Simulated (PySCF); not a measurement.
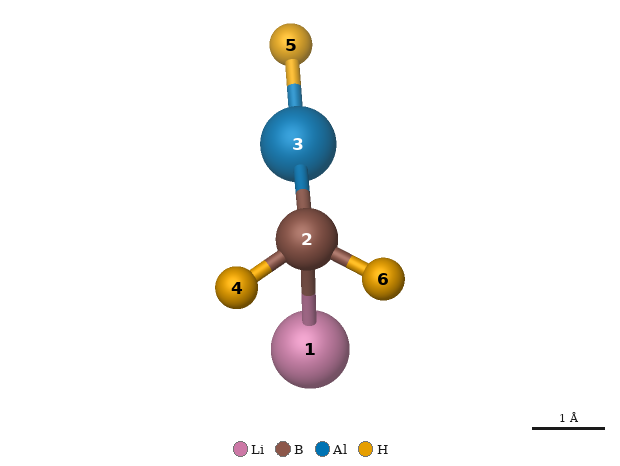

Atoms carry their numbers in the input. Computed geometry: PBE0-D4/def2-TZVP optimisation. No frequency run is at hand to confirm it as a minimum.

Which atoms are bonded, and how long are the bonds?

```json
{"bond": "Li1–B2", "length (Å)": "2.133"}
{"bond": "B2–Al3", "length (Å)": "1.958"}
{"bond": "B2–H4", "length (Å)": "1.219"}
{"bond": "B2–H6", "length (Å)": "1.219"}
{"bond": "Al3–H5", "length (Å)": "1.591"}
```

Timing: the PBE0-D4/def2-TZVP run behind this (6 atoms in its input) took 16 s on 2 threads of AMD EPYC 9B45. The host was shared with other jobs.
